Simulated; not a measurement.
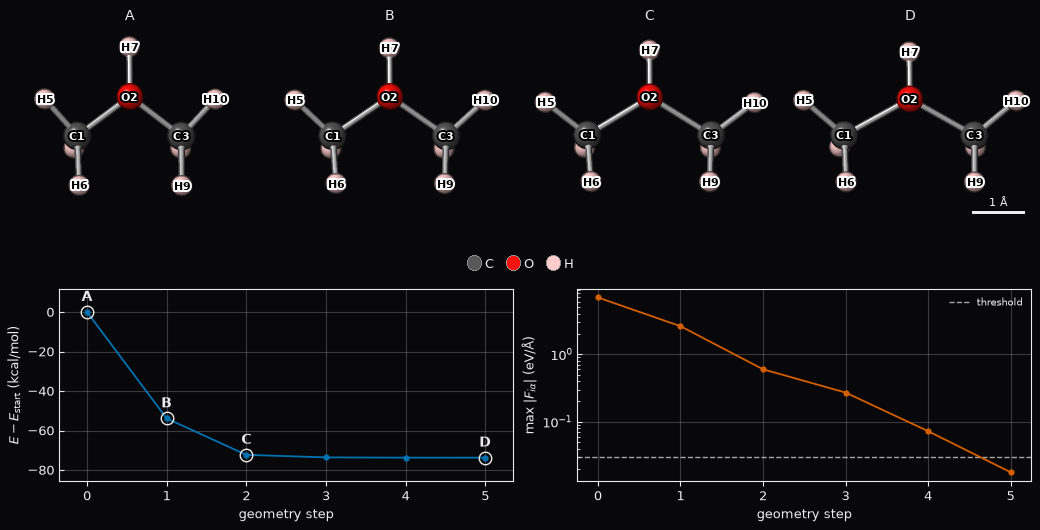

Frames of a relaxation of C₂H₇O (charge +1), marked on the history of the run. The picture is a ball-and-stick view, seen face on.

Computed with RKS PBE-D4/def2-SVP. Settings: force threshold 0.03 eV/Å; at most 250 steps.

Question: Describe the path.

Answer: The energy falls by 73.8 kcal/mol in 5 geometry steps. Largest force component: 6.9 eV/Å at the start, 0.018 eV/Å at the end. The largest moves after the best rigid fit, 0.41 Å, are those of H atoms. Largest moves by element: H 0.41 Å, C 0.26 Å, O 0.06 Å. Some distances before and after: C–C 2.036 → 2.548 Å, C–O 1.317 → 1.486 Å, C–H 1.024 → 1.104 Å, C–H 1.173 → 1.104 Å. Among the angles between lasting bonds that change: C–O–C 101.3° → 118.0°, O–C–H 90.0° → 106.0°, C–O–H 116.5° → 112.0°. From step 0 to 1: H atoms move most (0.19 Å), energy −53.9 kcal/mol. From step 1 to 2: H atoms move most (0.19 Å), energy −18.4 kcal/mol. From step 2 to 5: H atoms move most (0.10 Å), energy −1.43 kcal/mol.

```
step  E − E(0), kcal/mol  largest force component, eV/Å
   0                0.00                         6.9332
   1              -53.89                         2.6086
   2              -72.33                         0.5998
   3              -73.62                         0.2712
   4              -73.75                         0.0727
   5              -73.76                         0.0179
```

Cost: the run behind this (10 atoms in its input) needed 6.5 s (wall time) on 2 threads of Arm Neoverse V2. The command was `dft run in.yaml --threads 2 --pin off --events-out ev --progress --plain --max-ram 4352MiB`. The host was shared, so the time is rough. The program was a development build.
